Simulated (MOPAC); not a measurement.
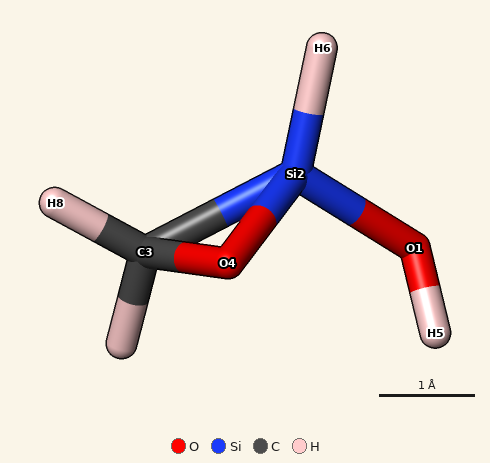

Fig. 1: The structure (stick view, seen at a tilt; atoms are numbered from 1 in the order of the input). Bond lengths as drawn: C–H 1.11 Å, C–O 1.41 Å, C–Si 1.79 Å, H–O 0.93 Å, H–Si 1.37 Å and O–Si 1.65 to 1.69 Å.

**Property calculation, with input and output: CH4O2Si**

The run: property calculation of CH4O2Si, SMILES O[SiH]1CO1. Method and program: MNDO, closed shell (MOPAC 23.2.5).

The geometry was optimised with MNDO.

## Input file (run.mop)
```
MNDO ESP 1SCF DENSITY DISP AUX(PRECISION=9) THREADS=1
properties of CH4O2Si
O[SiH]1CO1
O -1.512439 1 1.078711 1 -0.256065 1
Si -0.048016 1 0.686240 1 0.385715 1
C 0.580554 1 -0.969676 1 0.154522 1
O 0.986985 1 0.017624 1 -0.766009 1
H -1.780298 1 0.851185 1 -1.118612 1
H 0.403693 1 1.643525 1 1.258128 1
H 0.013997 1 -1.805864 1 -0.298713 1
H 1.409307 1 -1.405331 1 0.745616 1
```

Hardware: 1 thread of Arm Neoverse N1, 98 GiB of memory available, shared host.

Command:
```bash
mopac run.mop
```

## Output
```
MOPAC v23.2.5
MNDO CALCULATION RESULTS

 *  MNDO       - The MNDO Hamiltonian to be used
 *  ESP        - ELECTROSTATIC POTENTIAL CALCULATION
 *  1SCF       - DO 1 SCF AND THEN STOP
 *  THREADS=1  - MULTI-THREADING NOT USED
 *  AUX        - OUTPUT AUXILIARY INFORMATION
 *  DENSITY    - FINAL DENSITY MATRIX TO BE PRINTED
 *  DISP       - PRINT DISPERSION AND HYDROGEN BOND ENERGIES
MNDO ESP 1SCF DENSITY DISP AUX(PRECISION=9) THREADS=1
 properties of CH4O2Si
 O[SiH]1CO1
   ATOM   CHEMICAL          X               Y               Z
  NUMBER   SYMBOL      (ANGSTROMS)     (ANGSTROMS)     (ANGSTROMS)

     1       O         -1.51243900  *   1.07871100  *  -0.25606500  *
     2      Si         -0.04801600  *   0.68624000  *   0.38571500  *
     3       C          0.58055400  *  -0.96967600  *   0.15452200  *
     4       O          0.98698500  *   0.01762400  *  -0.76600900  *
     5       H         -1.78029800  *   0.85118500  *  -1.11861200  *
     6       H          0.40369300  *   1.64352500  *   1.25812800  *
     7       H          0.01399700  *  -1.80586400  *  -0.29871300  *
     8       H          1.40930700  *  -1.40533100  *   0.74561600  *

          CARTESIAN COORDINATES

    NO.       ATOM           X           Y           Z

     1         O         -1.5124      1.0787     -0.2561
     2        Si         -0.0480      0.6862      0.3857
     3         C          0.5806     -0.9697      0.1545
     4         O          0.9870      0.0176     -0.7660
     5         H         -1.7803      0.8512     -1.1186
     6         H          0.4037      1.6435      1.2581
     7         H          0.0140     -1.8059     -0.2987
     8         H          1.4093     -1.4053      0.7456

           Empirical Formula: C H4 O2 Si  =     8 atoms

      MOLECULAR POINT GROUP   :   C1

      RHF CALCULATION, NO. OF DOUBLY OCCUPIED LEVELS = 12

 -------------------------------------------------------------------------------
 MNDO ESP 1SCF DENSITY DISP AUX(PRECISION=9) THREADS=1
 properties of CH4O2Si
 O[SiH]1CO1

     1SCF WAS SPECIFIED, SO BFGS WAS NOT USED
     SCF FIELD WAS ACHIEVED

                              MNDO CALCULATION

          FINAL HEAT OF FORMATION =       -112.02299 KCAL/MOL =    -468.70420 KJ/MOL

          TOTAL ENERGY            =     -21166.66620 KCAL/MOL = ELECTRONIC ENERGY + CORE-CORE REPULSION
          ENERGY OF ATOMS         =      21054.64320 KCAL/MOL
                              SUM =       -112.02299 KCAL/MOL
          DISPERSION ENERGY       =          0.00000 KCAL/MOL
                              SUM =       -112.02299 KCAL/MOL = FINAL HEAT OF FORMATION

          TOTAL ENERGY            =       -917.87352 EV
          ELECTRONIC ENERGY       =      -2382.91050 EV
          CORE-CORE REPULSION     =       1465.03699 EV
          COSMO AREA              =        103.77 SQUARE ANGSTROMS
          COSMO VOLUME            =         91.29 CUBIC ANGSTROMS

          IONIZATION POTENTIAL    =          9.721001 EV
          HOMO LUMO ENERGIES (EV) =         -9.721  1.245
          NO. OF FILLED LEVELS    =         12
          MOLECULAR WEIGHT        =         76.1269         POINT GROUP:  C1

          MOLECULAR DIMENSIONS (Angstroms)

            Atom       Atom       Distance
            H     8    H     5     4.32906
            H     7    H     6     3.71047
            O     1    O     4     1.64440

          SCF CALCULATIONS        =          1

          WALL-CLOCK TIME         =      0.008 SECONDS
          COMPUTATION TIME        =      0.011 SECONDS

   ATOM   CHEMICAL          X               Y               Z
  NUMBER   SYMBOL      (ANGSTROMS)     (ANGSTROMS)     (ANGSTROMS)

     1       O         -1.51243900  *   1.07871100  *  -0.25606500  *
     2      Si         -0.04801600  *   0.68624000  *   0.38571500  *
     3       C          0.58055400  *  -0.96967600  *   0.15452200  *
     4       O          0.98698500  *   0.01762400  *  -0.76600900  *
     5       H         -1.78029800  *   0.85118500  *  -1.11861200  *
     6       H          0.40369300  *   1.64352500  *   1.25812800  *
     7       H          0.01399700  *  -1.80586400  *  -0.29871300  *
     8       H          1.40930700  *  -1.40533100  *   0.74561600  *

                             CARTESIAN COORDINATES

   1    O       -1.512439000     1.078711000    -0.256065000
   2   Si       -0.048016000     0.686240000     0.385715000
   3    C        0.580554000    -0.969676000     0.154522000
   4    O        0.986985000     0.017624000    -0.766009000
   5    H       -1.780298000     0.851185000    -1.118612000
   6    H        0.403693000     1.643525000     1.258128000
   7    H        0.013997000    -1.805864000    -0.298713000
   8    H        1.409307000    -1.405331000     0.745616000

           Empirical Formula: C H4 O2 Si  =     8 atoms

      MOLECULAR POINT GROUP   :   C1

                  EIGENVALUES
 -42.66823 -39.19363 -25.68744 -19.39313 -16.71151 -15.47028 -15.20058 -13.83171
 -13.07861 -12.83689 -10.99771  -9.72100   1.24492   1.88935   3.14617   3.20894
   4.30581   5.29445   5.57673   6.71159

              NET ATOMIC CHARGES AND DIPOLE CONTRIBUTIONS

  ATOM NO.   TYPE          CHARGE      No. of ELECS.   s-Pop       p-Pop
    1          O          -0.631239        6.6312     1.78655     4.84469
    2         Si           1.385207        2.6148     0.94843     1.66636
    3          C          -0.232327        4.2323     1.27541     2.95691
    4          O          -0.559146        6.5591     1.87578     4.68336
    5          H           0.214957        0.7850     0.78504
    6          H          -0.216849        1.2168     1.21685
    7          H           0.019551        0.9804     0.98045
    8          H           0.019846        0.9802     0.98015
 DIPOLE           X         Y         Z       TOTAL
 POINT-CHG.    -1.155     1.193     2.805     3.260
 HYBRID         0.248    -0.747    -1.161     1.403
 SUM           -0.907     0.447     1.644     1.930

                     DENSITY MATRIX IS

               S  O  1   PX  O  1   PY  O  1   PZ  O  1    S Si  2   PX Si  2
 ------------------------------------------------------------------------------
  S  O    1   1.786551
 PX  O    1  -0.115212   1.596419
 PY  O    1   0.130674   0.056216   1.878296
 PZ  O    1   0.194921  -0.251155  -0.119303   1.369974
  S Si    2   0.207188   0.331853  -0.112050   0.093286   0.948431
 PX Si    2  -0.297339  -0.473430   0.247469  -0.203824   0.015876   0.498465
 PY Si    2   0.085031   0.184930   0.180559   0.008279   0.012479   0.042193
 PZ Si    2  -0.119283  -0.359356   0.078831   0.076274   0.110622  -0.006677
  S  C    3  -0.028070  -0.005045   0.068538  -0.020820   0.295565   0.020720
 PX  C    3   0.035582   0.013177  -0.074686   0.023469  -0.243814   0.061795
 PY  C    3  -0.016183   0.023686   0.071759  -0.020676   0.260970   0.001118
 PZ  C    3  -0.025476  -0.010839   0.063507  -0.020847   0.225749   0.000112
  S  O    4  -0.013303  -0.041921   0.006874   0.018186   0.149729   0.141646
 PX  O    4   0.031018   0.106862  -0.021766  -0.029001  -0.143007  -0.127318
 PY  O    4  -0.000954  -0.044293  -0.026115   0.037964   0.219277   0.313742
 PZ  O    4   0.038183   0.008891  -0.040307   0.040131   0.098697   0.365004
  S  H    5   0.379406  -0.210980  -0.239898  -0.827864  -0.005626   0.110776
  S  H    6  -0.103166  -0.078467  -0.036743  -0.010597   0.665973   0.210577
  S  H    7  -0.001002  -0.020193  -0.005840   0.007992  -0.009457   0.028652
  S  H    8   0.006425   0.000608  -0.017148   0.008729  -0.013362   0.037873

              PY Si  2   PZ Si  2    S  C  3   PX  C  3   PY  C  3   PZ  C  3
 ------------------------------------------------------------------------------
 PY Si    2   0.568276
 PZ Si    2  -0.028407   0.599620
  S  C    3  -0.373026   0.087213   1.275413
 PX  C    3   0.340294  -0.105222  -0.099459   1.020799
 PY  C    3  -0.394828   0.149151   0.025410  -0.099860   0.961799
 PZ  C    3  -0.283137   0.143096   0.123319  -0.052773   0.129291   0.974315
  S  O    4  -0.041517  -0.187510   0.060989   0.122219   0.119761  -0.209323
 PX  O    4   0.056675   0.453108  -0.036293   0.046067  -0.103508   0.209065
 PY  O    4   0.034001  -0.351027  -0.318475  -0.251793  -0.339641   0.531662
 PZ  O    4  -0.004943  -0.270682   0.172930   0.260288   0.338157  -0.305311
  S  H    5  -0.044570   0.012287   0.002589  -0.012483   0.001496   0.007050
  S  H    6   0.477283   0.403170  -0.094718   0.100279  -0.067741  -0.125444
  S  H    7   0.070803  -0.074456   0.506414  -0.412753  -0.608347  -0.404353
  S  H    8   0.069669  -0.067926   0.506077   0.671139  -0.298538   0.406325

               S  O  4   PX  O  4   PY  O  4   PZ  O  4    S  H  5    S  H  6
 ------------------------------------------------------------------------------
  S  O    4   1.875783
 PX  O    4   0.136868   1.773846
 PY  O    4   0.076397   0.026340   1.332651
 PZ  O    4  -0.214125   0.210348   0.186218   1.576866
  S  H    5  -0.006897   0.010133  -0.027899  -0.046957   0.785043
  S  H    6  -0.056225  -0.048870  -0.065694  -0.050424   0.067577   1.216849
  S  H    7  -0.021286   0.102506   0.070311   0.043639  -0.003111   0.012435
  S  H    8  -0.020720  -0.088053   0.016460  -0.097711  -0.007595  -0.005033

               S  H  7    S  H  8
 ------------------------------
  S  H    7   0.980449
  S  H    8  -0.096246   0.980154

          ATOMIC ORBITAL ELECTRON POPULATIONS

     Atom    s        px        py        pz
    1  O   1.78655   1.59642   1.87830   1.36997
    2 Si   0.94843   0.49847   0.56828   0.59962
    3  C   1.27541   1.02080   0.96180   0.97432
    4  O   1.87578   1.77385   1.33265   1.57687
    5  H   0.78504
    6  H   1.21685
    7  H   0.98045
    8  H   0.98015

NAICAS DUMPED:  12.50 PERCENT COMPLETE
NAICAS DUMPED:  25.00 PERCENT COMPLETE
NAICAS DUMPED:  37.50 PERCENT COMPLETE
NAICAS DUMPED:  50.00 PERCENT COMPLETE
NAICAS DUMPED:  62.50 PERCENT COMPLETE
NAICAS DUMPED:  75.00 PERCENT COMPLETE
NAICAS DUMPED:  87.50 PERCENT COMPLETE
NAICAS DUMPED: 100.00 PERCENT COMPLETE

            ELECTROSTATIC POTENTIAL CHARGES

       ATOM NO.    TYPE    CHARGE   SCALED CHARGE
            1          O    -0.8121     -1.1549
            2         Si     1.6171      2.2994
            3          C    -0.7415     -1.0544
            4          O    -0.4463     -0.6347
            5          H     0.3494      0.4969
            6          H    -0.3207     -0.4560
            7          H     0.1931      0.2745
            8          H     0.1611      0.2291

            THE NUMBER OF POINTS IS:       567
            THE RMS DEVIATION IS:       1.8416
            THE RRMS DEVIATION IS:      0.1296

     DIPOLE MOMENT EVALUATED FROM THE POINT CHARGES

             X        Y        Z       TOTAL
          -1.1627   0.6729   1.5715   2.0675

         TIME TO CALCULATE ESP:    0.05 SECONDS

 *                    *
 * JOB ENDED NORMALLY *
 *                    *

 TOTAL JOB TIME:             0.07 SECONDS

 == MOPAC DONE ==
```

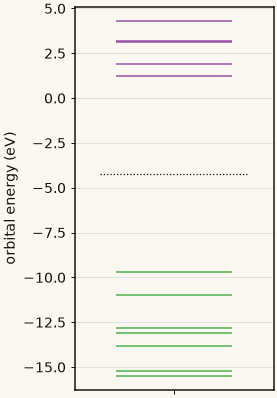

Fig. 2: Orbital energies near the frontier; the dotted line parts filled from empty levels, and levels within 0.02 eV of each other stand side by side. Highest filled −9.72 eV, lowest empty 1.24 eV, 10.96 eV apart.

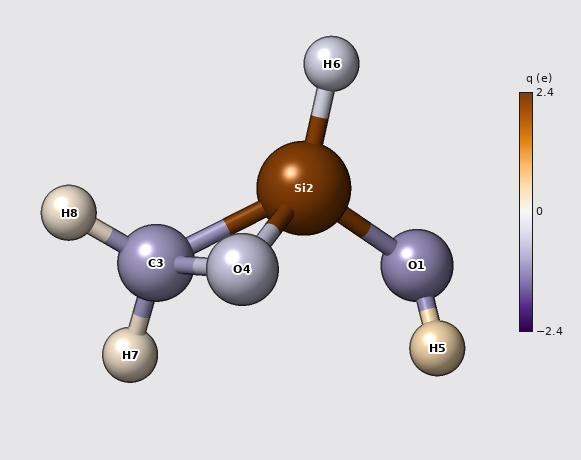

Fig. 3: ESP-fitted charges, as the colour of each atom (ball-and-stick view, seen at a tilt; atoms are numbered from 1 in the order of the input). By element: O −1.15 to −0.63, Si +2.30, C −1.05 and H −0.46 to +0.50 e.

## Key numbers

| quantity | value |
| --- | --- |
| outcome | converged |
| total energy | −33.731230 hartree |
| dispersion energy | 0.000000 hartree |
| heat of formation | −112.02 kcal/mol |
| basis functions | 20 |
| HOMO | −9.72 eV |
| LUMO | 1.25 eV |
| dipole moment | 1.93 D |
| peak memory | 0.11 GiB |

## Notes

MOPAC's energies along a path are heats of formation.
